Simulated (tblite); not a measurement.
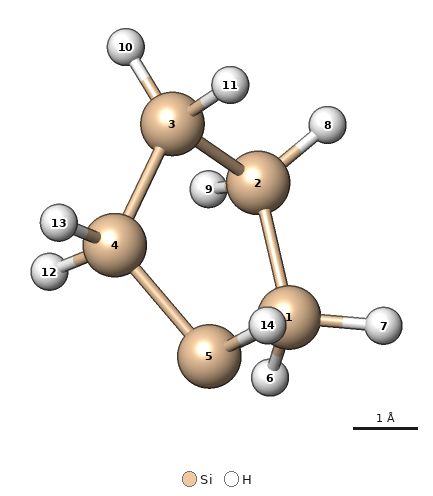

Fig. 1: The input geometry (ball-and-stick view, seen at a tilt; atoms are numbered from 1 in the order of the input). Bond lengths as drawn: H–Si 1.48 to 1.51 Å and Si–Si 2.30 to 2.33 Å.

Geometry relaxation, with input and output: Si₅H₉ (charge −1)

System: Si₅H₉, charge −1.
Method: GFN2-xTB geometry optimisation, gas phase (tblite 0.8.0).

**Input**
```
{"job": {"kind": "relax", "xc": "GFN2-xTB", "basis": "xTB"}, "charge": -1, "multiplicity": 1}
Si     1.731717     0.839326    -0.165687
Si     0.929158    -0.928458     1.124975
Si    -1.183357    -1.287484     0.276522
Si    -1.675736     0.812019    -0.554807
Si     0.140314     1.866636    -1.488996
H      2.247307     1.834560     0.811500
H      3.020626     0.396898    -0.770359
H      1.707646    -2.181295     1.243539
H      0.805973    -0.532440     2.546162
H     -2.043754    -2.124032     1.146119
H     -1.022822    -2.205849    -0.876906
H     -1.999618     1.594995     0.679836
H     -2.997879     0.810846    -1.216909
H      0.306316     1.061095    -2.760856
```

The first line tells a small driver script what to run in tblite; the rest is the geometry in Å.

Run on 1 CPU thread, shared host.

Launch command:
```bash
OMP_NUM_THREADS=1 python <driver script> task.json out
```

**Output**
```
step      E/eV     max force
  0    -362.72581    0.107
  1    -362.72662    0.075
  2    -362.72805    0.069
  3    -362.72846    0.067
  4    -362.72991    0.087
  5    -362.73074    0.106
  6    -362.73194    0.103
  7    -362.73323    0.096
  8    -362.73472    0.099
  9    -362.73581    0.075
 10    -362.73646    0.064
 11    -362.73697    0.062
 12    -362.73768    0.100
 13    -362.73867    0.116
 14    -362.73981    0.093
 15    -362.74076    0.080
 16    -362.74138    0.051
 17    -362.74180    0.053
 18    -362.74224    0.062
 19    -362.74292    0.085
 20    -362.74407    0.108
 21    -362.74587    0.127
 22    -362.74804    0.130
 23    -362.74984    0.115
 24    -362.75096    0.091
 25    -362.75178    0.077
 26    -362.75300    0.101
 27    -362.75484    0.138
 28    -362.75709    0.146
 29    -362.75881    0.099
 30    -362.75962    0.053
 31    -362.76001    0.051
 32    -362.76048    0.075
 33    -362.76129    0.095
 34    -362.76248    0.100
 35    -362.76376    0.106
 36    -362.76462    0.101
 37    -362.76514    0.092
 38    -362.76567    0.090
 39    -362.76660    0.082
 40    -362.76759    0.069
 41    -362.76860    0.070
 42    -362.76910    0.070
 43    -362.76933    0.044
 44    -362.76953    0.032
 45    -362.76970    0.043
 46    -362.76988    0.045
 47    -362.77011    0.056
 48    -362.77038    0.042
 49    -362.77057    0.022
 50    -362.77066    0.022
 51    -362.77070    0.020
 52    -362.77076    0.019
 53    -362.77084    0.026
 54    -362.77092    0.025
 55    -362.77099    0.025
 56    -362.77105    0.022
 57    -362.77108    0.013
 58    -362.77111    0.009
 59    -362.77112    0.011
 60    -362.77114    0.013
 61    -362.77117    0.015
 62    -362.77119    0.013
 63    -362.77122    0.010
 64    -362.77124    0.007
```

**Trajectory as extended XYZ (Å, eV, eV/Å), 8 of the 33 frames kept, from step=0 to step=64**
```
14
Properties=species:S:1:pos:R:3:forces:R:3 step=0 energy=-362.72581
Si    1.7317    0.8393   -0.1657    0.0210  -0.0530  -0.0430
Si    0.9292   -0.9285    1.1250    0.0420   0.0280  -0.0240
Si   -1.1834   -1.2875    0.2765    0.0260  -0.1040  -0.0020
Si   -1.6757    0.8120   -0.5548    0.0020   0.0550   0.0800
Si    0.1403    1.8666   -1.4890    0.0860   0.0040  -0.0270
H     2.2473    1.8346    0.8115    0.0270   0.0000   0.0200
H     3.0206    0.3969   -0.7704   -0.0590   0.0290   0.0270
H     1.7076   -2.1813    1.2435    0.0100   0.0410  -0.0030
H     0.8060   -0.5324    2.5462   -0.0010  -0.0270   0.0090
H    -2.0438   -2.1240    1.1461   -0.0070   0.0770   0.0040
H    -1.0228   -2.2058   -0.8769   -0.0300  -0.0400  -0.0040
H    -1.9996    1.5950    0.6798   -0.0500  -0.0150  -0.0260
H    -2.9979    0.8108   -1.2169   -0.0520  -0.0120  -0.0470
H     0.3063    1.0611   -2.7609   -0.0170   0.0180   0.0360
14
Properties=species:S:1:pos:R:3:forces:R:3 step=10 energy=-362.73646
Si    1.7428    0.8405   -0.1643   -0.0170   0.0240   0.0020
Si    0.9426   -0.9298    1.1179    0.0040  -0.0140  -0.0220
Si   -1.1660   -1.2965    0.2511    0.0220   0.0240   0.0410
Si   -1.6739    0.8217   -0.5455   -0.0130  -0.0220  -0.0080
Si    0.1482    1.8779   -1.4731    0.0480   0.0020   0.0020
H     2.2718    1.8225    0.8217    0.0100   0.0030  -0.0030
H     3.0231    0.4005   -0.7770   -0.0090   0.0000   0.0000
H     1.7503   -2.1617    1.2357    0.0040  -0.0140  -0.0160
H     0.8019   -0.5607    2.5468   -0.0080  -0.0070  -0.0340
H    -2.0563   -2.0431    1.1627   -0.0190  -0.0130   0.0330
H    -1.0621   -2.2610   -0.8723   -0.0110   0.0270   0.0380
H    -2.0695    1.5859    0.6765    0.0120  -0.0270  -0.0070
H    -2.9797    0.7955   -1.2431   -0.0190  -0.0100  -0.0600
H     0.2925    1.0651   -2.7432   -0.0050   0.0280   0.0360
14
Properties=species:S:1:pos:R:3:forces:R:3 step=18 energy=-362.74224
Si    1.7516    0.8490   -0.1551   -0.0250   0.0150  -0.0260
Si    0.9607   -0.9414    1.0986   -0.0540  -0.0130   0.0060
Si   -1.1655   -1.2892    0.2654    0.0090   0.0010  -0.0060
Si   -1.6785    0.8174   -0.5603    0.0000  -0.0250   0.0570
Si    0.1507    1.8958   -1.4448    0.0180  -0.0110  -0.0260
H     2.2985    1.8202    0.8300    0.0080   0.0000   0.0110
H     3.0202    0.4034   -0.7854    0.0110   0.0080  -0.0120
H     1.7833   -2.1649    1.2127   -0.0290  -0.0060  -0.0210
H     0.7962   -0.5841    2.5255    0.0340   0.0040   0.0230
H    -2.0689   -1.9906    1.2006    0.0110  -0.0130   0.0370
H    -1.0981   -2.2783   -0.8349   -0.0040  -0.0130   0.0000
H    -2.1123    1.5577    0.6637   -0.0140   0.0110  -0.0370
H    -2.9599    0.7751   -1.3040    0.0080  -0.0040  -0.0170
H     0.2878    1.0867   -2.7178    0.0280   0.0470   0.0100
14
Properties=species:S:1:pos:R:3:forces:R:3 step=28 energy=-362.75709
Si    1.7668    0.8670   -0.1351   -0.0610  -0.0380  -0.0270
Si    0.9669   -0.9555    1.0683    0.0090  -0.0210   0.0050
Si   -1.1935   -1.2937    0.3224    0.0630   0.0750  -0.0630
Si   -1.6807    0.7851   -0.5917   -0.0540   0.0470   0.1060
Si    0.1448    1.9463   -1.3606    0.0250   0.0610   0.0480
H     2.3653    1.7874    0.8626    0.0050   0.0300   0.0370
H     3.0030    0.4343   -0.8302    0.0230  -0.0200  -0.0010
H     1.7749   -2.1924    1.0837   -0.0070  -0.0120   0.0030
H     0.8821   -0.6500    2.5141    0.0250  -0.0110   0.0090
H    -2.0462   -1.8842    1.3693   -0.0500  -0.0230   0.0520
H    -1.2234   -2.3678   -0.6963    0.0180  -0.0060   0.0100
H    -2.2916    1.5334    0.5590    0.0560  -0.0470  -0.1260
H    -2.8512    0.6915   -1.4919   -0.0430  -0.0300  -0.0010
H     0.3487    1.2555   -2.6795   -0.0080  -0.0050  -0.0520
14
Properties=species:S:1:pos:R:3:forces:R:3 step=36 energy=-362.76462
Si    1.7641    0.8644   -0.1273    0.0040  -0.0490  -0.0110
Si    0.9797   -0.9785    1.0626    0.0190   0.0380  -0.0340
Si   -1.1976   -1.2754    0.3518    0.0160   0.0470  -0.0070
Si   -1.6844    0.7802   -0.6311    0.0270  -0.0190   0.0430
Si    0.1479    2.0014   -1.3106   -0.0390  -0.0930   0.0090
H     2.3767    1.7664    0.8846   -0.0020   0.0000   0.0030
H     2.9972    0.4310   -0.8382   -0.0260   0.0110   0.0270
H     1.7620   -2.2320    1.0213   -0.0010   0.0110  -0.0030
H     0.9621   -0.7027    2.5167    0.0000  -0.0180  -0.0010
H    -2.0359   -1.8117    1.4468   -0.0200   0.0320  -0.0110
H    -1.2614   -2.4042   -0.6051    0.0140   0.0150  -0.0030
H    -2.3762    1.5352    0.4513    0.0010   0.0190   0.0300
H    -2.8253    0.6100   -1.5610   -0.0070  -0.0280  -0.0340
H     0.3571    1.3726   -2.6674    0.0130   0.0350  -0.0080
14
Properties=species:S:1:pos:R:3:forces:R:3 step=46 energy=-362.76988
Si    1.7699    0.8577   -0.1191   -0.0110  -0.0010  -0.0150
Si    1.0020   -1.0005    1.0459    0.0020   0.0120  -0.0060
Si   -1.1966   -1.2536    0.3925    0.0060   0.0430  -0.0100
Si   -1.7023    0.7589   -0.6615    0.0300  -0.0270   0.0120
Si    0.1306    2.0200   -1.2431    0.0160  -0.0040   0.0100
H     2.3962    1.7366    0.9060   -0.0100  -0.0010  -0.0140
H     2.9942    0.4325   -0.8449    0.0020   0.0040   0.0080
H     1.7666   -2.2604    0.9351   -0.0080   0.0070  -0.0130
H     1.0398   -0.7823    2.5077   -0.0040  -0.0040   0.0110
H    -2.0386   -1.6719    1.5311   -0.0200  -0.0080   0.0140
H    -1.3138   -2.4337   -0.4917   -0.0060   0.0010  -0.0060
H    -2.4901    1.5265    0.3459    0.0050  -0.0240  -0.0140
H    -2.7645    0.5011   -1.6654    0.0060   0.0020   0.0140
H     0.3724    1.5259   -2.6442   -0.0060  -0.0010   0.0090
14
Properties=species:S:1:pos:R:3:forces:R:3 step=54 energy=-362.77092
Si    1.7737    0.8550   -0.1196   -0.0080  -0.0080   0.0040
Si    1.0078   -1.0066    1.0416   -0.0060   0.0130  -0.0210
Si   -1.2010   -1.2416    0.4195   -0.0070  -0.0080  -0.0150
Si   -1.6988    0.7459   -0.6783   -0.0030  -0.0140   0.0130
Si    0.1285    2.0344   -1.2112    0.0080   0.0080   0.0100
H     2.4007    1.7274    0.9087    0.0050   0.0110   0.0010
H     2.9981    0.4348   -0.8478    0.0010  -0.0030   0.0060
H     1.7578   -2.2690    0.8817    0.0010  -0.0020  -0.0020
H     1.0766   -0.8206    2.5062    0.0030  -0.0020   0.0080
H    -2.0435   -1.6159    1.5751    0.0040   0.0040  -0.0080
H    -1.3467   -2.4421   -0.4347   -0.0020   0.0120   0.0130
H    -2.5404    1.5058    0.2887    0.0060   0.0010  -0.0020
H    -2.7252    0.4508   -1.7081    0.0030  -0.0020  -0.0020
H     0.3783    1.5986   -2.6276   -0.0060  -0.0080  -0.0050
14
Properties=species:S:1:pos:R:3:forces:R:3 step=64 energy=-362.77124
Si    1.7767    0.8575   -0.1152   -0.0020   0.0010   0.0020
Si    1.0109   -1.0110    1.0330    0.0030  -0.0010  -0.0010
Si   -1.2042   -1.2371    0.4325   -0.0030   0.0020  -0.0060
Si   -1.6982    0.7366   -0.6886   -0.0030  -0.0060  -0.0040
Si    0.1245    2.0464   -1.1846    0.0030  -0.0020  -0.0040
H     2.4113    1.7269    0.9118   -0.0020   0.0000   0.0030
H     2.9994    0.4332   -0.8439    0.0010  -0.0010  -0.0020
H     1.7541   -2.2733    0.8412    0.0010   0.0000  -0.0010
H     1.1022   -0.8508    2.4997   -0.0010  -0.0010   0.0010
H    -2.0411   -1.5672    1.6045    0.0020   0.0000   0.0020
H    -1.3774   -2.4559   -0.3879    0.0020   0.0030   0.0040
H    -2.5768    1.4928    0.2465   -0.0020   0.0010   0.0010
H    -2.6910    0.4149   -1.7436    0.0000   0.0020   0.0030
H     0.3755    1.6439   -2.6111    0.0010   0.0000   0.0030
```

**Results in brief**

```csv
quantity,value
outcome,converged
total energy,−362.7712 eV
wall time,12 s
peak memory,0.18 GiB
```

Hardware: one thread of Arm Neoverse V1. The machine was shared with other jobs.
